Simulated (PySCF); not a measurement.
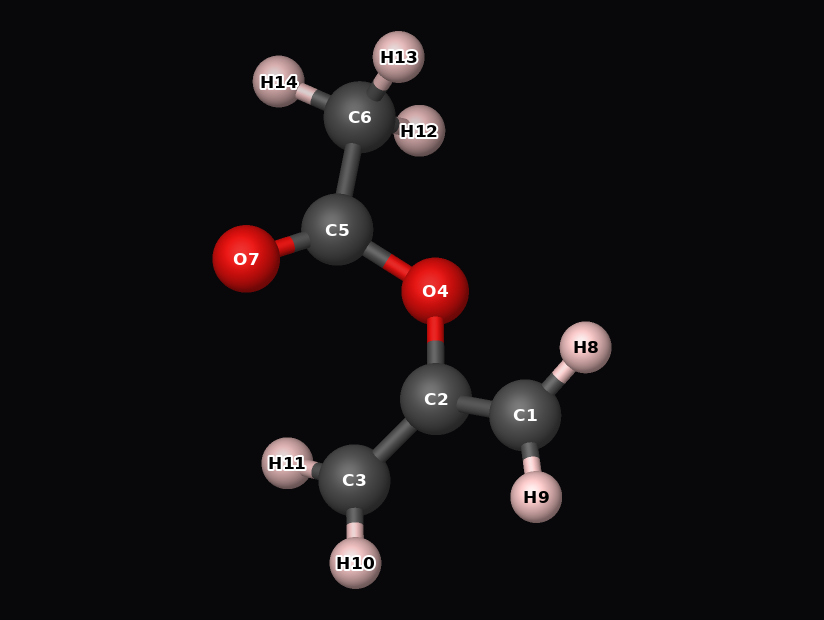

Charge 0, doublet. The computed structure is the end point of a GFN2-xTB optimisation. No frequency run is at hand to confirm it as a minimum. Computed with UKS B3LYP, pcH-1 on C H O, non-relativistic (PySCF 2.14.0). Fermi-contact and spin-dipolar terms alone, no spin-orbit part.

Which nucleus has the largest dipolar (anisotropic) hyperfine coupling?

13C at C3: principal values −53.9, −52.3, 106.2 MHz.

List the isotropic and dipolar parts for the nuclei with the largest dipolar parts, one of each equivalent set.

```csv
atom,isotope,a_iso (MHz),dipolar part (MHz)
C3,13C,56.5,"−53.9, −52.3, 106.2"
C1,13C,55.0,"−52.5, −50.8, 103.3"
C2,13C,−55.5,"−31.9, 13.5, 18.4"
H11,1H,−42.9,"−26.0, −1.1, 27.0"
H8,1H,−42.2,"−25.5, −0.4, 26.0"
H10,1H,−41.1,"−22.6, −2.0, 24.6"
H9,1H,−40.1,"−22.0, −1.7, 23.7"
O4,17O,5.6,"−2.7, −1.3, 4.1"
```

The PySCF run behind this (14 atoms in its input) took 60 s on one thread of Arm Neoverse V1, with a peak memory of 0.89 GiB. The host was shared, so the time is rough.
